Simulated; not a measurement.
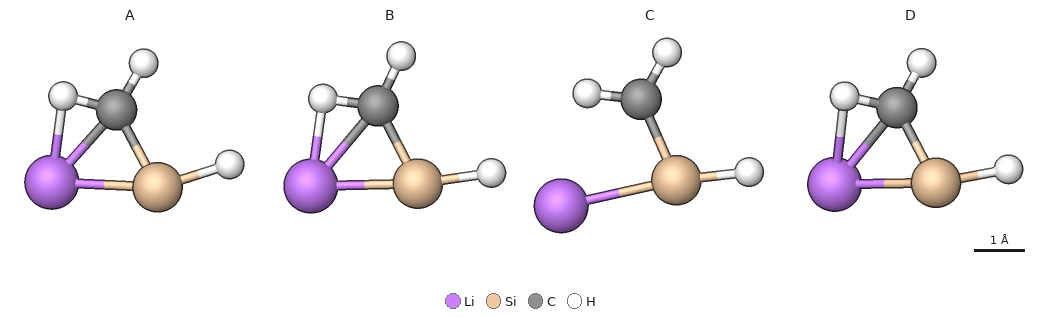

4 geometries from one relaxation of CH3LiSi, in shuffled order. A ball-and-stick model, seen at a tilt.

Method: RKS PBE0-D4/def2-TZVP. (force threshold 0.005 eV/Å; at most 200 steps)

### Put them in the order of the run, from the start to the converged end.

C, B, A, D. They are steps 0, 3, 6, 16, at +0.243 eV, +0.098 eV, +0.032 eV relative to the last. The largest move after the best rigid fit is that of the Li atom, 0.62 Å. Largest moves by element: Li 0.62 Å, H 0.49 Å, Si 0.44 Å, C 0.19 Å. Near-neighbour distances that change, for instance: C–Li 2.690 → 2.101 Å, H–Li 2.322 → 2.016 Å, Li–Si 2.402 → 2.362 Å, H–Si 1.488 → 1.513 Å. Bond angles that change, for instance: Li–Si–H 173.9° → 136.1°, Li–Si–C 78.6° → 59.0°, C–Si–H 107.4° → 102.3°. The energy falls by 0.243 eV in 14 accepted moves (16 points after the start). Largest force component: 0.88 eV/Å at the start, 0.0033 eV/Å at the end. The line search rejected the trial steps at points 8, 12 of the run, counted from 0. The run took 28 s on 2 threads of Intel Xeon Platinum 8259CL @ 2.50GHz (shared host).
